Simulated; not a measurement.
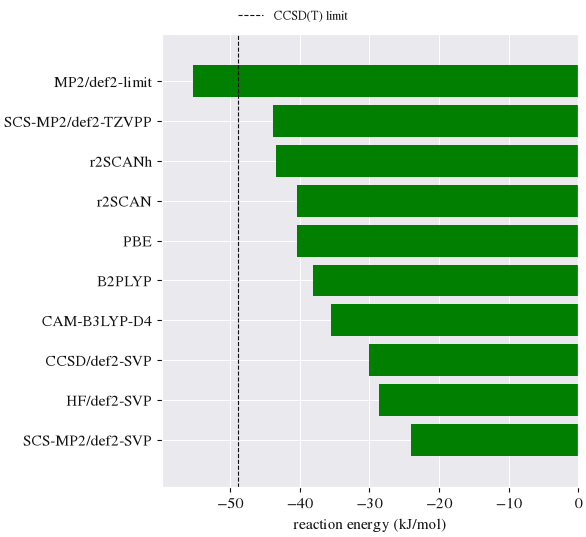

Electronic reaction energy of InSiH₄O₂F ([OH][In]([F])[O][SiH3]) + H₂S (S) → InSiH₅SO₂ ([OH][In]([SH])[O][SiH3]) + HF (F) (SMILES in brackets) at several levels (functionals in def2-TZVPP unless a basis is named), isolated molecules at PBE0-D4 triple-zeta geometries, minima by their frequencies, no zero-point or thermal terms. The line is frozen-core CCSD(T) at the basis limit (MP2 extrapolated from triple and quadruple zeta, plus CCSD(T) less MP2 in a smaller set). B2PLYP holds a correlation term that converges slowly with the basis, so part of the distance to the limit is basis error. No dispersion term is added to r2SCANh, r2SCAN, PBE and B2PLYP. The distance of SCS-MP2/def2-TZVPP, CCSD/def2-SVP, HF/def2-SVP and SCS-MP2/def2-SVP to the limit includes basis error. Core potentials past Kr.

### What do zero-point energy and temperature add?

Zero-point change 4.7 kJ/mol; at 298.15 K and 1 bar the CCSD(T) limit plus thermal terms gives an enthalpy of reaction of −43.3 and a free energy of −38.6 kJ/mol (harmonic PBE0-D4 modes, ideal gas).

### Give the values.

```csv
level,kJ/mol,less CCSD(T) limit
MP2/def2-limit,−55.4,−6.5
SCS-MP2/def2-TZVPP,−43.8,5.0
r2SCANh,−43.4,5.5
r2SCAN,−40.3,8.6
PBE,−40.3,8.6
B2PLYP,−38.1,10.8
CAM-B3LYP-D4,−35.6,13.3
CCSD/def2-SVP,−30.0,18.9
HF/def2-SVP,−28.6,20.3
SCS-MP2/def2-SVP,−24.1,24.8
CCSD(T) limit,−48.9,0.0
```

Note: outer-core shells are correlated without core-valence functions, which makes the correlated values less sure; spin-orbit coupling is left out, and with In it can shift these values; one conformer of each flexible molecule.
